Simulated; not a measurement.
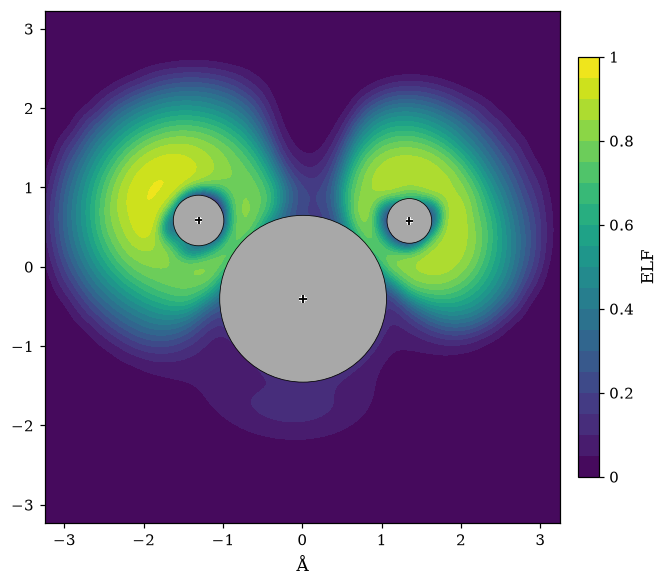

The ELF on a plane through atoms (crosses mark nuclei in the plane; grey discs cover the cores).

Method: isolated molecule in a Gaussian basis; Hartree-Fock.

Candidates:
A. C4H11Al (SMILES [H][Al]([CH2]C)[CH2]C)
B. NO3Ru (SMILES [N]#[Ru-](=[O])(=[O])=[O]) (charge −1)
C. C2AuNOS (SMILES [O+]#[C-]->[Au][N]=C=S)

**Which candidate gave the map?**

Candidate B: NO3Ru on the plane of atoms O4, Ru1 and N5, which holds Ru, O and N. Ru–N (1.65 Å): the ELF peaks at about 0.75 in the valence shell of N, 0.5 Å from its nucleus, and drops to about 0.45 between the two atoms. Ru–O (1.66 Å): the ELF peaks at about 0.75 in the valence shell of O, 0.5 Å from its nucleus, and drops to about 0.40 between the two atoms.

Run times: 3 timed runs behind this (inputs of 5 to 16 atoms) needed 7.8 to 17 s of wall time each, on one thread of Intel Xeon at 2.7 GHz. The hosts were shared, so the times are rough. The program was a development build.
